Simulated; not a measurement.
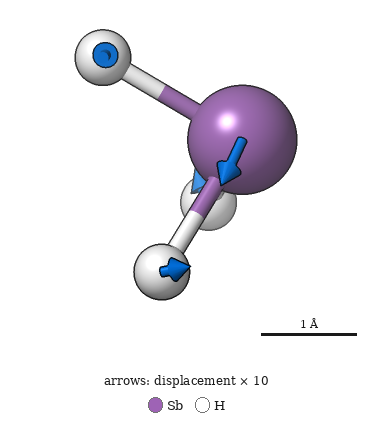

This is a relaxation of SbH₃. The starting structure is drawn; blue arrows show the displacements, 10 times their true length. The two geometries are superimposed by the best rigid fit.

A ball-and-stick model, seen from a free direction.

Method: RKS PBE0-D4/def2-TZVP. Settings: force threshold 0.005 eV/Å; at most 200 steps.

### Which element moves most?

Antimony: up to 0.063 Å, against 0.040 Å for hydrogen.

### Describe the change and its energy.

The energy falls by 1.21 kcal/mol in 3 accepted moves (4 points after the start). Largest force component: 0.84 eV/Å at the start, 0.00064 eV/Å at the end. The line search rejected the trial step at point 1 of the run. The largest move after the best rigid fit is that of the Sb atom, 0.063 Å. Largest moves by element: Sb 0.063 Å, H 0.040 Å. Near-neighbour distances that change, for instance: H–Sb 1.783 → 1.707 Å. Among the angles between lasting bonds that change: H–Sb–H 87.9° → 91.4°, H–Sb–H 93.9° → 91.4°. The run took 1.1 s on 4 threads of AMD EPYC 9R45 96-Core, on a shared host.
